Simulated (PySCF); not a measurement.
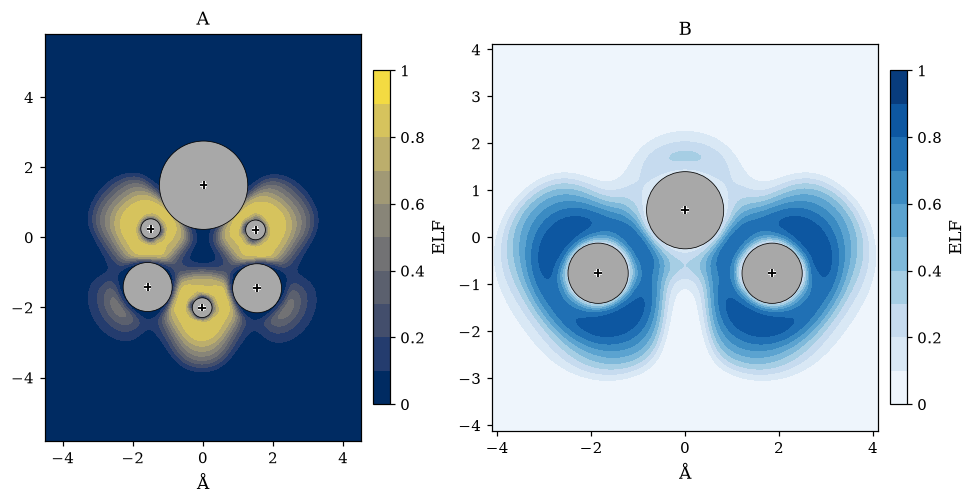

The electron localisation function of 2 systems, each on a plane through atoms (crosses mark nuclei in the plane; grey discs cover the cores).

Theory: PBE0/def2-SVPD, SCF density, gas phase, scalar-relativistic core potentials on the heavy atoms (PySCF).

System 1: C$_{2}$H$_{10}$HfO$_{3}$Si$_{2}$ ((Me)2Hf(OSiH2)2O), the plane of atoms Hf1, Si5 and O6. Geometry: PBE0-D3(BJ)/def2-SVP; core potentials replace the inner electrons of Hf.

```yaml
atoms:
  - { symbol: Hf, position_ang: [-0.1593, 0.7395, 0.0083] }
  - { symbol: C, position_ang: [-0.3646, 2.0024, -1.8116] }
  - { symbol: C, position_ang: [-0.4965, 2.0014, 1.8077] }
  - { symbol: O, position_ang: [1.5648, -0.1795, 0.0648] }
  - { symbol: Si, position_ang: [1.9744, -1.7942, 0.0605] }
  - { symbol: O, position_ang: [0.5670, -2.6781, 0.0170] }
  - { symbol: Si, position_ang: [-1.0784, -2.4441, -0.0375] }
  - { symbol: O, position_ang: [-1.3598, -0.8019, -0.0285] }
  - { symbol: H, position_ang: [-1.4143, 2.3042, -1.9850] }
  - { symbol: H, position_ang: [0.2217, 2.9346, -1.6976] }
  - { symbol: H, position_ang: [-0.0121, 1.5136, -2.7371] }
  - { symbol: H, position_ang: [0.3323, 2.7193, 1.9547] }
  - { symbol: H, position_ang: [-0.5999, 1.4333, 2.7489] }
  - { symbol: H, position_ang: [-1.4200, 2.6005, 1.6898] }
  - { symbol: H, position_ang: [2.7797, -2.1038, -1.1508] }
  - { symbol: H, position_ang: [2.7169, -2.1272, 1.3049] }
  - { symbol: H, position_ang: [-1.6966, -3.0670, 1.1626] }
  - { symbol: H, position_ang: [-1.6116, -3.0359, -1.2932] }
```

System 2: Br$_{3}$GeH (GeHBr3), the plane of atoms Br4, Ge1 and Br5. Geometry: PBE0-D3(BJ)/def2-SVP.

```yaml
atoms:
  - { symbol: Ge, position_ang: [-0.0040, -0.0244, 0.1525] }
  - { symbol: H, position_ang: [-0.2195, -0.0509, 1.6671] }
  - { symbol: Br, position_ang: [2.2357, -0.0169, -0.3231] }
  - { symbol: Br, position_ang: [-0.9642, 1.8429, -0.7542] }
  - { symbol: Br, position_ang: [-0.9732, -1.8612, -0.8044] }
```

**Match each panel to its system.**

Panel A is system 1, C$_{2}$H$_{10}$HfO$_{3}$Si$_{2}$: the plane holds Hf, O and Si. Si–O (1.66 Å): the ELF peaks at about 0.85 between the atoms; a shared but strongly polarised pair. Panel B is system 2, Br$_{3}$GeH: the plane holds Ge and Br. Ge–Br (2.29 Å): the ELF peaks at about 0.80 in the valence shell of Br, 1.0 Å from its nucleus, and is about 0.75 at the midpoint.

Time and hardware: of two timed runs behind this (TDDFT PBE0/def2-SVPD; inputs of 5 to 18 atoms), the shorter needed 3.2 min of wall time and the longer 4.2 min, on one thread of Intel Xeon at 2.5 GHz or Intel Xeon at 2.7 GHz. The hosts were shared with other jobs, which can slow a run.
